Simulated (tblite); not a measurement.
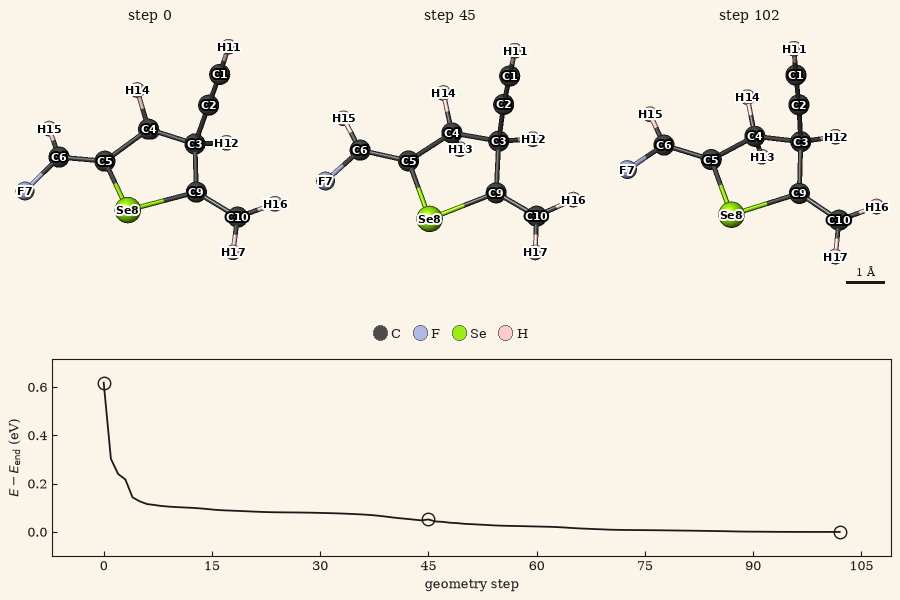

Frames of a relaxation of C$_{8}$H$_{7}$FSe, marked on the history of the run. Style: ball-and-stick. Shown at a tilt.

Theory: tblite, GFN2-xTB geometry optimisation, gas phase. 

Question: What happens along the run?

Answer: The atom that moves furthest after the best rigid fit is H11 (0.93 Å). By element the largest moves are H 0.93 Å, F 0.85 Å, C 0.64 Å, Se 0.26 Å. Some distances before and after: C3–C4 1.438 → 1.534 Å, C3–C9 1.459 → 1.512 Å, C2–C3 1.495 → 1.454 Å, C5–Se8 1.949 → 1.909 Å. Bond angles that change, for instance: C4–C3–C9 117.8° → 107.9°, F7–C6–H15 122.0° → 112.8°, C3–C4–C5 114.9° → 107.5°. Groups turn about C4–C5 by about 35°, C3–C4 by about 30°, C5–Se8 by about 25°. The energy falls by 0.619 eV in 102 geometry steps. From step 0 to 45: H14 moves most (0.66 Å), energy −0.567 eV. From step 45 to 102: H11 moves most (0.57 Å), energy −0.052 eV.

| step | E − E(0), eV |
| --- | --- |
| 0 | 0.0000 |
| 1 | -0.3158 |
| 2 | -0.3785 |
| 3 | -0.4010 |
| 4 | -0.4753 |
| 5 | -0.4919 |
| 6 | -0.5030 |
| 7 | -0.5068 |
| 8 | -0.5110 |
| 9 | -0.5135 |
| 10 | -0.5155 |
| 15 | -0.5256 |
| 20 | -0.5332 |
| 25 | -0.5374 |
| 29 | -0.5389 |
| 34 | -0.5434 |
| 39 | -0.5545 |
| 44 | -0.5707 |
| 49 | -0.5820 |
| 54 | -0.5913 |
| 58 | -0.5945 |
| 63 | -0.5986 |
| 68 | -0.6066 |
| 73 | -0.6105 |
| 78 | -0.6120 |
| 83 | -0.6140 |
| 87 | -0.6160 |
| 92 | -0.6178 |
| 97 | -0.6184 |
| 102 | -0.6185 |

The GFN2-xTB geometry optimisation behind this (17 atoms in its input) took 1.4 s on one thread of Arm Neoverse N1, with a peak memory of 0.18 GiB. The host was shared with other jobs, which can slow a run.
